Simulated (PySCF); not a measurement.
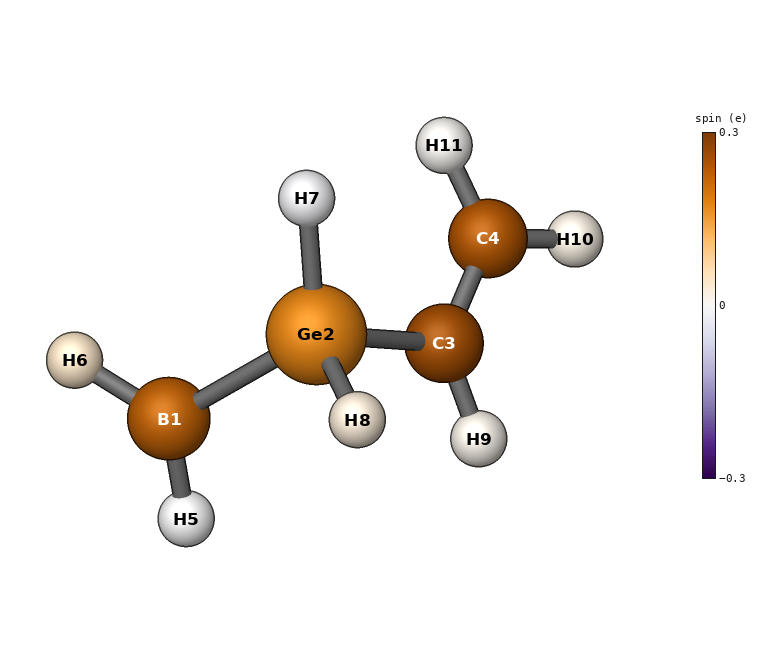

Atoms are coloured by their Mulliken spin populations. State: charge +1, doublet. The computed structure is the end point of a GFN2-xTB optimisation. No frequency run is at hand to confirm it as a minimum. Level of theory: UKS B3LYP, def2-TZVP-core on Ge, pcH-1 on B C H, non-relativistic (PySCF 2.14.0).

List the Mulliken spin populations.

| atom | value (e) |
| --- | --- |
| B1 | 0.23 |
| Ge2 | 0.18 |
| C3 | 0.26 |
| C4 | 0.24 |
| H5 | 0.00 |
| H6 | 0.04 |
| H7 | −0.01 |
| H8 | 0.03 |
| H9 | 0.01 |
| H10 | 0.02 |
| H11 | 0.01 |

Mulliken values depend strongly on the basis set. The geometry is semi-empirical. Around B, Ge such bond lengths and angles can be off by a tenth of an ångström or more and by several degrees, and values that hang on the shape move with them.

The PySCF run behind this (11 atoms in its input) took 81 s (wall time) on one thread of Arm Neoverse V1, with a peak memory of 0.91 GiB. The host was shared, so the time is rough.
